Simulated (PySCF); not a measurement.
**NMR shielding calculation, with input and output: C₄H₆F₆O₁₂Si₈**

System: C₄H₆F₆O₁₂Si₈.
Method: GIAO KT3/pcSseg-1 NMR shielding, non-relativistic, gas phase (PySCF 2.14.0).

The geometry comes from this level: GFN2-xTB. Figures and captions count atoms from 1; the log counts them from 0 in places.

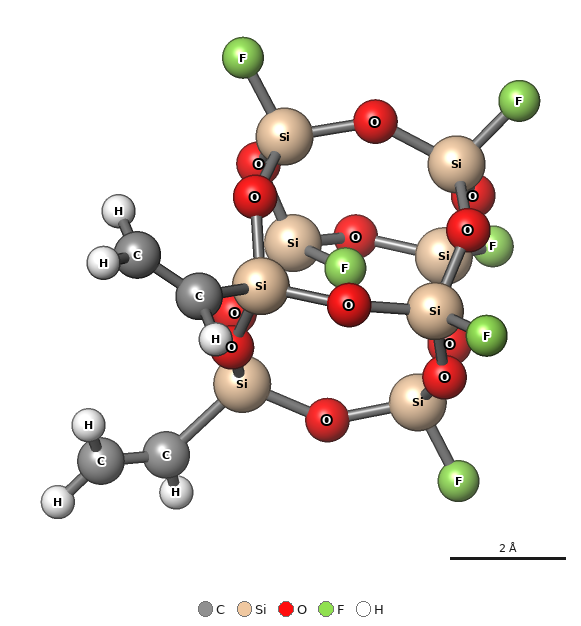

Figure 1. The structure (ball-and-stick view, seen at a tilt). Bond lengths as drawn: C–C 1.33 Å, C–H 1.08 Å, C–Si 1.86 to 1.87 Å, F–Si 1.58 to 1.63 Å and O–Si 1.59 to 1.67 Å.

**Input**
```
{"job": {"kind": "nmr", "xc": "KT3", "basis": "pcSseg-1", "pop": false}, "charge": 0, "multiplicity": 1}
C     -4.555051    -0.740038    -0.559108
C     -3.552120    -1.605911    -0.537518
Si    -1.763085    -1.135150    -0.308028
O     -0.963691    -2.238234     0.596028
Si     0.468830    -2.637981     1.220515
F      0.203524    -3.942381     2.081717
O      1.601711    -3.076368     0.143344
Si     2.487873    -2.503471    -1.070493
F      3.341996    -3.686160    -1.672669
O      3.483520    -1.311849    -0.644644
Si     3.506120     0.190064    -0.038448
F      5.039481     0.573492     0.052378
O      2.900931     0.234960     1.448847
Si     1.540780     0.015262     2.292337
F      1.922753     0.289096     3.805929
O      1.026246    -1.512657     2.227399
O      0.393013     1.072198     1.914810
Si    -0.601692     1.592748     0.731630
C     -1.645848     3.006848     1.372136
C     -2.068705     4.027825     0.639250
O      0.308480     2.166910    -0.513169
Si     1.422450     1.788873    -1.601624
F      1.680745     3.052594    -2.515624
O      2.835484     1.321089    -0.980479
O      0.853792     0.621881    -2.597742
Si     0.505033    -0.785714    -1.920025
F      0.888120    -0.491778    -0.365802
O      1.505831    -1.987905    -2.268871
O     -1.038244    -1.155322    -1.812494
O     -1.593541     0.366836     0.287592
H     -5.575349    -1.051163    -0.716402
H     -4.389202     0.313276    -0.413574
H     -3.768719    -2.655707    -0.680328
H     -1.919935     2.974844     2.418032
H     -2.668831     4.821356     1.054875
H     -1.819051     4.109392    -0.404346
```

The first line tells a small driver script what to run in PySCF; the rest is the geometry in Å.

Hardware: 2 CPU threads, shared host.

Launched with:
```bash
OMP_NUM_THREADS=2 python <driver script> task.json out
```

**What the program printed**
```
start: PBE on a coarse grid of 38237 points
cycle   1  E = -3970.3308795981  dE =  6.870e+00  |g| = 2.979e+00  |ddm| = 7.275e+00
cycle   2  E = -3967.1779736844  dE =  3.153e+00  |g| = 5.160e+00  |ddm| = 5.305e+00
cycle   3  E = -3971.7518703451  dE = -4.574e+00  |g| = 4.644e-01  |ddm| = 3.854e+00
cycle   4  E = -3971.7828724634  dE = -3.100e-02  |g| = 2.145e-01  |ddm| = 4.495e-01
cycle   5  E = -3971.7893486662  dE = -6.476e-03  |g| = 4.961e-02  |ddm| = 1.259e-01
cycle   6  E = -3971.7898023013  dE = -4.536e-04  |g| = 1.698e-02  |ddm| = 5.074e-02
cycle   7  E = -3971.7898504558  dE = -4.815e-05  |g| = 5.911e-03  |ddm| = 1.450e-02
final grid: 337866 points
cycle   8  E = -4014.6506815672  dE = -6.991e-02  |g| = 5.949e-01  |ddm| = 8.584e-01
cycle   9  E = -4014.5942491597  dE =  5.643e-02  |g| = 8.042e-01  |ddm| = 7.807e-01
cycle  10  E = -4014.6906090198  dE = -9.636e-02  |g| = 1.384e-01  |ddm| = 5.581e-01
cycle  11  E = -4014.6929023830  dE = -2.293e-03  |g| = 4.324e-02  |ddm| = 1.154e-01
cycle  12  E = -4014.6932343545  dE = -3.320e-04  |g| = 4.919e-03  |ddm| = 2.926e-02
cycle  13  E = -4014.6932352442  dE = -8.897e-07  |g| = 2.862e-03  |ddm| = 6.170e-03
cycle  14  E = -4014.6932412076  dE = -5.963e-06  |g| = 8.933e-04  |ddm| = 2.833e-03
cycle  15  E = -4014.6932393311  dE =  1.877e-06  |g| = 2.393e-04  |ddm| = 8.660e-04
cycle  16  E = -4014.6932364091  dE =  2.922e-06  |g| = 5.724e-05  |ddm| = 1.747e-04
converged SCF energy = -4014.6932364091

GIAO shielding tensors (ppm)
atom      isotropic    diamagn.    paramagn.     s11        s22        s33       span
  0 C       49.281     254.777    -205.496    -65.966     47.146    166.664    232.630
  1 C       63.228     266.735    -203.508    -35.447     60.178    164.952    200.400
  2 Si     438.699     899.234    -460.535    405.292    438.509    472.294     67.002
  3 O      228.092     415.643    -187.551    201.353    206.450    276.474     75.122
  4 Si     473.577     892.530    -418.953    466.378    472.969    481.383     15.005
  5 F      331.737     466.849    -135.112    290.235    291.539    413.437    123.202
  6 O      238.911     410.350    -171.439    203.933    226.747    286.052     82.119
  7 Si     467.650     890.545    -422.895    452.473    467.542    482.935     30.462
  8 F      332.818     462.984    -130.165    290.518    293.126    414.812    124.294
  9 O      239.821     409.098    -169.277    204.925    227.393    287.145     82.220
 10 Si     473.394     890.068    -416.674    466.656    470.749    482.776     16.121
 11 F      332.606     462.981    -130.374    290.814    292.445    414.560    123.746
 12 O      243.775     411.324    -167.549    213.138    228.459    289.729     76.591
 13 Si     473.077     893.653    -420.576    465.592    472.037    481.601     16.009
 14 F      334.179     467.846    -133.667    292.173    294.367    415.996    123.823
 15 O      243.998     412.761    -168.763    213.510    229.379    289.106     75.597
 16 O      232.725     416.471    -183.745    207.419    210.359    280.398     72.979
 17 Si     447.565     899.051    -451.485    427.016    443.369    472.311     45.295
 18 C       60.544     267.634    -207.089    -40.006     56.822    164.817    204.823
 19 C       51.421     254.047    -202.626    -63.498     51.621    166.140    229.638
 20 O      231.912     417.234    -185.322    199.101    214.995    281.640     82.539
 21 Si     467.333     894.693    -427.359    450.560    470.593    480.848     30.288
 22 F      332.257     468.616    -136.358    289.698    293.106    413.969    124.271
 23 O      239.683     411.386    -171.703    205.464    227.558    286.028     80.564
 24 O      229.724     409.614    -179.890    202.896    229.304    256.970     54.074
 25 Si     447.962     906.194    -458.231    375.764    477.359    490.764    114.999
 26 F      249.383     521.451    -272.068    240.729    243.476    263.945     23.216
 27 O      230.160     407.640    -177.480    203.205    229.245    258.031     54.827
 28 O      215.969     413.184    -197.215    194.931    199.105    253.871     58.940
 29 O      219.826     420.777    -200.951    182.135    206.663    270.681     88.547
 30 H       25.373      26.582      -1.209     22.777     24.283     29.060      6.283
 31 H       25.657      37.173     -11.516     22.291     23.495     31.185      8.895
 32 H       25.927      30.294      -4.367     23.811     24.553     29.417      5.605
 33 H       25.912      32.665      -6.752     23.983     24.279     29.475      5.492
 34 H       25.433      27.113      -1.679     22.514     24.488     29.299      6.785
 35 H       25.703      35.885     -10.182     21.506     24.047     31.557     10.051
```

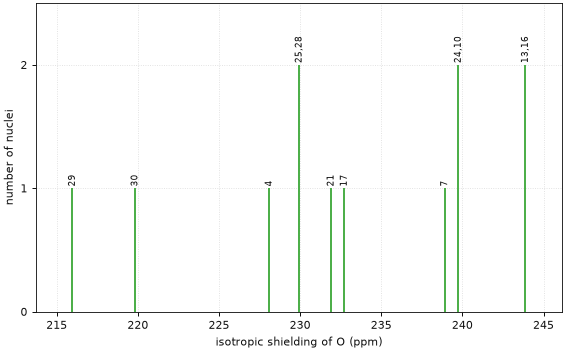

Figure 2. Isotropic shieldings of the oxygen nuclei in this fixed geometry, labelled by atom number; shielding grows to the right, so chemical shift grows to the left. The least shielded is O29 (216.0 ppm), the most shielded O16 (244.0 ppm).

**Key numbers**

```tsv
quantity	value
outcome	converged
total energy	−4014.693236 hartree
HOMO	−7.47 eV
LUMO	−2.16 eV
dipole moment	5.84 D
isotropic shielding, C	49.3 to 63.2 ppm
isotropic shielding, Si	438.7 to 473.6 ppm
isotropic shielding, O	216.0 to 244.0 ppm
isotropic shielding, F	249.4 to 334.2 ppm
isotropic shielding, H	25.4 to 25.9 ppm
wall time	46 s (CPU time 87 s)
peak memory	1.3 GiB
```

Hardware used: 2 threads of AMD EPYC 7R43. The machine was shared with other jobs.
